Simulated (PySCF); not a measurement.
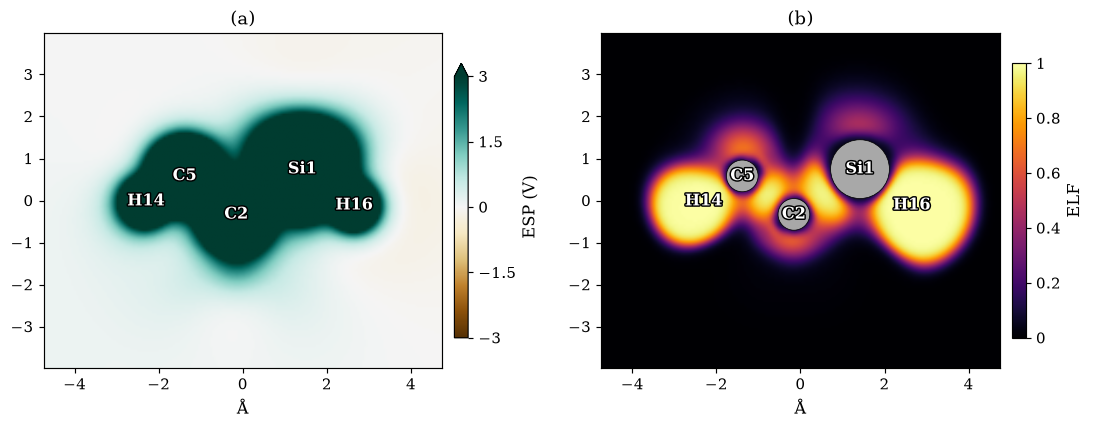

The picture shows: C4H12Si (SMILES [H][Si]([H])([H])C(C)(C)C). (a) molecular electrostatic potential; (b) electron localisation function on the plane of atoms Si1, C2 and C5. Grey discs cover the atomic cores in the ELF map.

Geometry: PBE0-D3(BJ)/def2-SVP.

The calculation used PBE0/pcSseg-1, SCF density, gas phase, non-relativistic in PySCF.

```yaml
atoms:
  - { symbol: Si, position_ang: [0.0142, 0.0127, -1.7874] }
  - { symbol: C, position_ang: [-0.0042, -0.0010, 0.1179] }
  - { symbol: C, position_ang: [-1.4437, 0.1762, 0.6078] }
  - { symbol: C, position_ang: [0.8667, 1.1493, 0.6312] }
  - { symbol: C, position_ang: [0.5545, -1.3388, 0.6102] }
  - { symbol: H, position_ang: [-1.4774, 0.1649, 1.7119] }
  - { symbol: H, position_ang: [-1.8762, 1.1334, 0.2747] }
  - { symbol: H, position_ang: [-2.1029, -0.6321, 0.2512] }
  - { symbol: H, position_ang: [0.4905, 2.1299, 0.2974] }
  - { symbol: H, position_ang: [1.9116, 1.0573, 0.2931] }
  - { symbol: H, position_ang: [0.8772, 1.1593, 1.7358] }
  - { symbol: H, position_ang: [1.5913, -1.5000, 0.2733] }
  - { symbol: H, position_ang: [-0.0495, -2.1905, 0.2585] }
  - { symbol: H, position_ang: [0.5580, -1.3695, 1.7144] }
  - { symbol: H, position_ang: [1.4189, -0.1031, -2.2933] }
  - { symbol: H, position_ang: [-0.5755, 1.2864, -2.3092] }
  - { symbol: H, position_ang: [-0.7821, -1.1349, -2.3271] }
```

Describe what can be read from this map.

Answer.
- The section cuts through Si, C and H sites.
- C–C (1.53 Å): the ELF peaks at about 0.95 between the atoms: a shared electron pair.
- C–Si (1.91 Å): the ELF peaks at about 0.95 between the atoms (localised, covalent bonding).
- C–H (1.10 Å): the ELF climbs to about 1 towards the hydrogen, as it does in any bond to H (a covalent bond by its length).
- Si–H (1.50 Å): the ELF climbs to about 1 towards the hydrogen.
- The potential has no marked negative region in this plane.

The PBE0/pcSseg-1 NMR shielding run behind this (17 atoms in its input) took 23 s (wall time) on one thread of Arm Neoverse V1, with a peak memory of 0.88 GiB. The host was shared with other jobs, which can slow a run.
